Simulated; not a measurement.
# Ga2Pt: a trial structure relaxed

Where does Ga2Pt go from the start given, rutile type (P4_2/mnm, No. 136)?

Method: DFT PBE, scalar-relativistic, plane waves, PAW.

## (1) The system as given

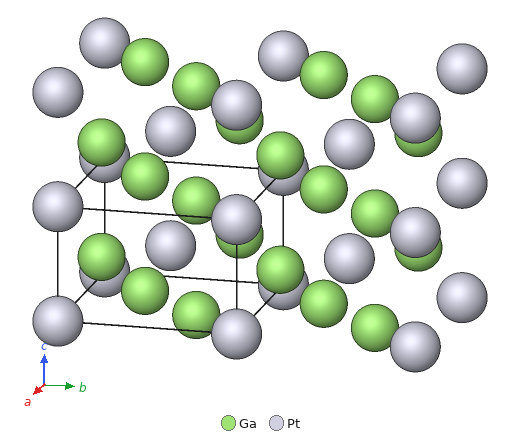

Start, viewed slightly off an axis; gallium green, platinum light grey. 1×2×2 cells are drawn. Atoms on the faces are drawn again on the opposite ones.

Coordinates:

```cif
data_structure
_symmetry_space_group_name_H-M 'P 1'
_symmetry_Int_Tables_number 1
_cell_length_a 5.4900
_cell_length_b 5.4900
_cell_length_c 3.5361
_cell_angle_alpha 90.000
_cell_angle_beta 90.000
_cell_angle_gamma 90.000
_cell_volume 106.58
loop_
_atom_site_label
_atom_site_type_symbol
_atom_site_fract_x
_atom_site_fract_y
_atom_site_fract_z
_atom_site_occupancy
Ga1 Ga 0.30600 0.30600 0.00000 1
Ga2 Ga 0.19400 0.80600 0.50000 1
Ga3 Ga 0.69400 0.69400 0.00000 1
Ga4 Ga 0.80600 0.19400 0.50000 1
Pt1 Pt 0.00000 0.00000 0.00000 1
Pt2 Pt 0.50000 0.50000 0.50000 1
```

## (2) A first look at the start

input.yaml

```yaml
crystal:
  lattice:
    - [5.4899650933, 0.0, 0.0]
    - [0.0, 5.4899650933, 0.0]
    - [0.0, 0.0, 3.5360920138]
  atoms:
    - { symbol: Ga, position: [0.306, 0.306, 0.0] }
    - { symbol: Ga, position: [0.194, 0.806, 0.5] }
    - { symbol: Ga, position: [0.694, 0.694, 0.0] }
    - { symbol: Ga, position: [0.806, 0.194, 0.5] }
    - { symbol: Pt, position: [0.0, 0.0, 0.0] }
    - { symbol: Pt, position: [0.5, 0.5, 0.5] }
basis:
  ecutwfc: 420
kpoints:
  mp_grid: { grid: [4, 4, 6] }
hamiltonian:
  xc: pbe
scf:
  occupations: { method: gaussian, width: 0.1 }
  lower_state_search: "off"
output:
  forces: true
  stress: true
  eigenvalues: true
```

Run with:

```sh
$ dft run input.yaml --threads 1 --pin off --max-ram 2560MiB --backend cpu --events-out ev --progress --plain --runs-dir out
```

The log of the run:

```text
Warning: RAYON_NUM_THREADS=1 ignored (pool sized by the plan → 1); use --threads N
Engine: dft, aarch64-unknown-linux-gnu
Pseudopotentials: kind: paw
Pseudopotential: Ga, paw, valence charge 13, recommended cutoff 420 eV (normal), Ga.paw
Pseudopotential: Pt, paw, valence charge 18, recommended cutoff 420 eV (normal), Pt.paw
Functional definition: PBE
  parameter kappa = 0.804
  parameter beta = 0.06672455060314922
  exchange = pbe_x(kappa = kappa, mu = beta*pi^2/3)
  correlation = pbe_c(beta = beta)
Crystal: 6 atoms, lattice volume = 106.577 Å³
Basis set: ecut = 420 eV, 2063 PW (Γ), exchange–correlation on 80×80×48 points (8 copies of the dense FFT grid, shifted against one another)
Bands: 53, of which v1, the nominal top of the filled ones, is band 44 counted from 1 (43 counted from 0)
Symmetry: 16 space group operations
Space group: P42/mnm (ITA 136), of the structure as read, at distance tolerance 4.7e-5 Å
k-points: 24 of 96
Non-local potential: Ga, projectors of the file, l = 0: 2, l = 1: 2, l = 2: 3, l = 3: 1
Non-local potential: Pt, projectors of the file, l = 0: 3, l = 1: 2, l = 2: 2, l = 3: 1
PAW form: soft (Blöchl's): semilocal exchange-correlation on the pseudo side does not see the compensation charge
PAW one-centre angular grid: Ga, 590 points (default); XC on 64 Gauss nodes
PAW one-centre angular grid: Pt, 590 points (default); XC on 64 Gauss nodes
Initial density: superposition of atomic densities (neutral atoms: chi_scale 0, normalization atom), corrected by the library's trained network
Initial wavefunctions: pseudopotential atomic-orbital guess
Functional: x = pbe(κ = 0.804, μ = 0.2195149727645171), c = pbe(β = 0.06672455060314922)
SCF iter   1: F=—  HF=-40178.718471 eV  |F-HF|=—  |Δ(HF+E_count)|=         —  Δρ=3.52e-3  dr2=5.50e-3  ethr=1.77e-3  ⟨swp⟩=5.7  Hψ=4331  notcnv=0  defer=10
preconditioner: auto → LDOS  [metal: Δε(μ)=0.095 eV  Ē_g=14.451 eV  σ=0.100 eV  W_gap=0.46  n_scr=38 (ndim 8)  ℏωp=30.5 eV  f_vac=0.016  D(μ)=1.75/eV (n_scr^D=8)  β→1.0]
SCF iter   2: F=—  HF=-40178.719329 eV  |F-HF|=—  |Δ(HF+E_count)|=   8.58e-4  Δρ=1.23e-3  dr2=1.18e-3  ethr=6.25e-6  ⟨swp⟩=2.0  Hψ=2515  notcnv=0  defer=16
SCF iter   3: F=—  HF=-40178.718924 eV  |F-HF|=—  |Δ(HF+E_count)|=   4.05e-4  Δρ=5.86e-4  dr2=2.16e-4  ethr=1.34e-6  ⟨swp⟩=2.0  Hψ=2227  notcnv=0  defer=16
SCF iter   4: F=—  HF=-40178.718725 eV  |F-HF|=—  |Δ(HF+E_count)|=   1.99e-4  Δρ=1.62e-4  dr2=2.86e-5  ethr=2.45e-7  ⟨swp⟩=2.0  Hψ=2036  notcnv=0  defer=16
SCF iter   5: F=—  HF=-40178.718691 eV  |F-HF|=—  |Δ(HF+E_count)|=   3.46e-5  Δρ=4.05e-5  dr2=1.44e-6  ethr=3.24e-8  ⟨swp⟩=2.6  Hψ=2266  notcnv=0  defer=16
SCF iter   6: F=—  HF=-40178.718691 eV  |F-HF|=—  |Δ(HF+E_count)|=   1.86e-7  Δρ=1.41e-5  dr2=1.60e-7  ethr=1.64e-9  ⟨swp⟩=2.0  Hψ=2083  notcnv=0  defer=16
SCF iter   7: F=-40178.718691 eV  HF=-40178.718691 eV  |F-HF|=8.61e-9  |Δ(HF+E_count)|=   6.72e-8  Δρ=3.43e-6  dr2=5.58e-9  ethr=1.14e-10  ⟨swp⟩=8.4  Hψ=5138  notcnv=0
SCF 1 converged in 7 iterations: F = -40178.718691 eV  dr2 = 5.58e-9
SCF converged after 7 iterations
Free energy (F): -40178.718691 eV
Harris-Foulkes:  -40178.718691 eV  (|F-HF|=8.61e-9)
Internal energy: -40178.709516 eV  (E = F + TS)
E sigma→0 (E₀):  -40178.714104 eV
Entropy (-TS):   -0.009175 eV (-1.529 meV/atom)
Fermi energy:    13.495302 eV
--- Per-component energies (eV) ---
  E_band       = -603.943055
  E_kinetic    = 1759.645075
  E_local      = -12031.527240  (includes V_loc(G=0)·N_el)
  E_nonlocal   = 2090.389253
  E_hartree    = 5318.578680
  E_xc         = -811.579847
  E_vxc        = -852.403918  (∫ρ·V_xc dr)
  E_paw        = -26854.505707  (= ΣΔE_a)
  E_vpaw       = -2207.204654  (= ΣTr[D̂ρ^β])
  E_aug_tail   = -0.000005  (compensation charges beyond the density's cutoff)
  E_ewald      = -9649.709725
  E_smearing   = -0.009175  (= −TS)
  E_closure    = -0.000000  (closes the sum)
  Σ components = -40178.718691   (vs F -40178.718691, Δ=0.00e0)
--- Forces (eV/Å), atoms counted from 1 ---
  atom   1  Ga    -1.17791474    -1.17791474     0.00000000
  atom   2  Ga     1.17791474    -1.17791474     0.00000000
  atom   3  Ga     1.17791474     1.17791474     0.00000000
  atom   4  Ga    -1.17791474     1.17791474     0.00000000
  atom   5  Pt     0.00000000    -0.00000000     0.00000000
  atom   6  Pt     0.00000000     0.00000000     0.00000000
  max |Σ_I F_I| component: 4.44e-16 eV/Å
--- Stress (GPa, compression-positive) ---
       25.690608       0.000000       0.000000
        0.000000      25.690608       0.000000
        0.000000       0.000000      35.125775
  P = ⅓ Tr σ = 28.8357 GPa (288.357 kbar)
--- Band table (eV; the first three rows and the last of 24) ---
  k-point 0: bands = ["-85.7162", "-85.7161", "-40.0732", "-40.0730", "-40.0077", "-40.0077", "-39.9747", "-39.9747", "-1.6775", "-1.6586", "-1.6040", "-1.6040", "-1.5752", "-1.5022", "-1.5017", "-1.5014", "-1.4970", "-1.4970", "-1.4853", "-1.4570", "-1.4570", "-1.4137", "-1.4137", "-1.3919", "-1.3838", "-1.3838", "-1.3705", "-1.3691", "2.3894", "5.2691", "7.3446", "7.5325", "7.6719", "7.6719", "7.7508", "8.6442", "8.6442", "9.7527", "9.7934", "9.8362", "9.8362", "10.0687", "13.1885", "13.1885", "13.9947", "14.7048", "16.8386", "17.8801", "19.6299", "20.7736", "20.8403", "20.8403", "20.9022"]
  k-point 1: bands = ["-85.7161", "-85.7161", "-40.0772", "-40.0769", "-40.0074", "-40.0074", "-39.9743", "-39.9743", "-1.6682", "-1.6436", "-1.5935", "-1.5935", "-1.5453", "-1.5321", "-1.5166", "-1.4836", "-1.4836", "-1.4696", "-1.4696", "-1.4631", "-1.4626", "-1.4377", "-1.4082", "-1.4082", "-1.4045", "-1.3730", "-1.3730", "-1.3627", "2.7839", "5.7731", "7.2235", "7.2235", "7.4992", "7.7836", "7.9873", "8.7192", "8.7192", "9.6864", "9.7349", "9.7473", "10.0583", "10.0583", "12.9545", "13.8138", "13.8138", "14.0443", "17.4340", "17.4628", "18.0403", "18.6947", "18.6947", "18.8464", "21.5897"]
  k-point 2: bands = ["-85.7160", "-85.7160", "-40.0850", "-40.0848", "-40.0069", "-40.0069", "-39.9737", "-39.9737", "-1.6473", "-1.6111", "-1.5570", "-1.5570", "-1.5550", "-1.5324", "-1.5228", "-1.4922", "-1.4922", "-1.4763", "-1.4633", "-1.4633", "-1.4582", "-1.4310", "-1.4266", "-1.4063", "-1.4063", "-1.3750", "-1.3527", "-1.3527", "3.9189", "6.5983", "6.5983", "6.6581", "8.2121", "8.3674", "8.5357", "8.5357", "8.5925", "8.7161", "9.4837", "9.6448", "11.0253", "11.0253", "11.1303", "13.8645", "14.2777", "14.4033", "14.4033", "16.5048", "17.0413", "17.0413", "17.8687", "18.4229", "19.9404"]
  k-point 23: bands = ["-85.7159", "-85.7159", "-40.0888", "-40.0888", "-40.0066", "-40.0066", "-39.9734", "-39.9734", "-1.6150", "-1.6150", "-1.5724", "-1.5724", "-1.5569", "-1.5569", "-1.5349", "-1.5349", "-1.5179", "-1.5179", "-1.4583", "-1.4583", "-1.4134", "-1.4134", "-1.3769", "-1.3769", "-1.3589", "-1.3589", "-1.3503", "-1.3503", "6.0686", "6.0686", "6.5582", "6.5582", "7.9806", "7.9806", "8.0592", "8.0592", "9.5029", "9.5029", "9.5541", "9.5541", "10.4381", "10.4381", "11.3997", "11.3997", "12.2759", "12.2759", "18.0565", "18.0565", "18.7573", "18.7573", "19.7022", "19.7022", "20.2894"]
```

Run time: 6.1 s. Hardware: 1 thread of Arm Neoverse V2, shared host; peak memory 0.41 GiB.

Read-out: pressure 28.8 GPa, largest force 1.67 eV/Å, gap on this mesh none (metal). With stress or forces this large, a rough relaxation on a coarse mesh goes ahead of the careful one.

[end of part 1 of 3]
